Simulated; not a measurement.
Group exchange: C2H6OSi + Si2N2H8 → C2H8OSi2 + SiN2H6

Species: C2H6OSi `C=C[SiH2]O`, singlet; Si2N2H8 `NN([SiH3])[SiH3]`, singlet; C2H8OSi2 `C=C[SiH2]O[SiH3]`, singlet; SiN2H6 `NN[SiH3]`, singlet. The partners trade H for SiH3: O–H and N–SiH3 bonds give way to O–SiH3 and N–H.

Shapes, held fixed at every level: PBE0-D4/def2-TZVP. Flexible molecules stand in one conformer, not always the lowest. Programs: an electronic-structure code. The zero-point and thermal change to 298 K, harmonic and unscaled (PBE0-D4/def2-TZVP), is +3.2 kJ/mol.

| level | kind | ΔH(298 K) (kJ/mol) | less CCSD(T)/CBS estimate |
| --- | --- | --- | --- |
| HF/def2-TZVPP | Hartree–Fock | -66.1 | -18.6 |
| B3LYP-D4/def2-TZVPP | global hybrid | -51.0 | -3.5 |
| BHLYP-D4/def2-TZVPP | global hybrid | -56.9 | -9.4 |
| PBE0-D4/def2-TZVPP | global hybrid | -46.1 | +1.4 |
| r2SCAN0-D4/def2-TZVPP | global hybrid | -50.5 | -3.0 |
| CCSD/def2-SVP | coupled cluster or CI | -42.5 | +5.0 |
| CCSD(T)/CBS estimate | coupled cluster or CI | -47.5 | 0.0 |

The highest level, CCSD(T)/CBS estimate, gives ΔH(298 K) = -47.5 kJ/mol; the levels span -66.1 to -42.5. The column of differences is taken from that level and isn't an error. No measured value is set beside it here. The CBS estimate extrapolates MP2 from def2-TZVPP and def2-QZVPP and adds CCSD(T) − MP2 in the triple-zeta set, cores frozen.

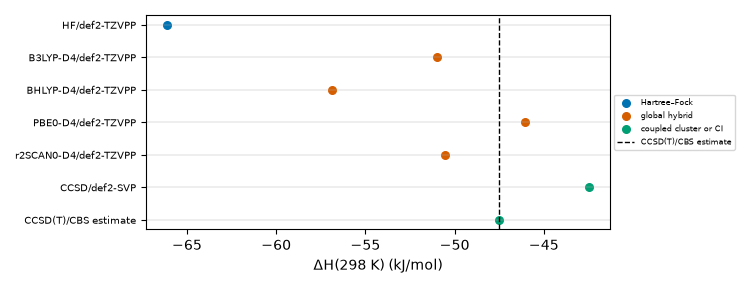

The values of the table, level by level.

Cost: 28 of the runs behind this (inputs of 9 to 13 atoms) took 1.1 s to 4.2 min of wall time each (median 6.3 s), on 2 to 4 threads of Intel Xeon Platinum 8581C (where recorded). Among them: PBE0-D4/def2-TZVPP single point (4 runs), 1.6 to 5.5 s each; PBE0-D4/def2-TZVP vibrational analysis (4 runs), 46 s to 4 min each. Each time covers all that its run computed. Some hosts were shared, and the program was a development build.
